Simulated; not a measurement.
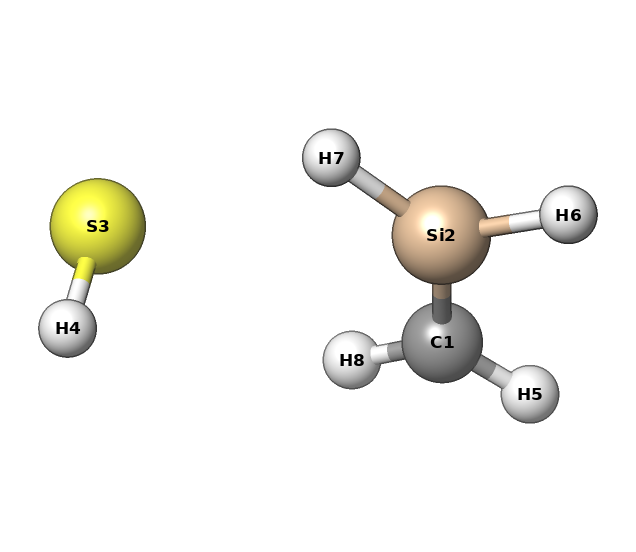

Atoms carry their numbers in the input. The species has charge −1 and is a spin singlet. The geometry was computed by an optimisation with PBE0-D4/def2-TZVPD. No frequency run is at hand to confirm it as a minimum.

Give the bond lengths.

```tsv
bond	length (Å)
C1–Si2	1.703
C1–H5	1.085
C1–H8	1.086
Si2–H6	1.498
Si2–H7	1.473
S3–H4	1.346
```

Run time: the PBE0-D4/def2-TZVPD run behind this (8 atoms in its input) needed 3.6 min of wall time on 2 threads of Arm Neoverse V1. The host was shared, so the time is rough. The program was a development build.
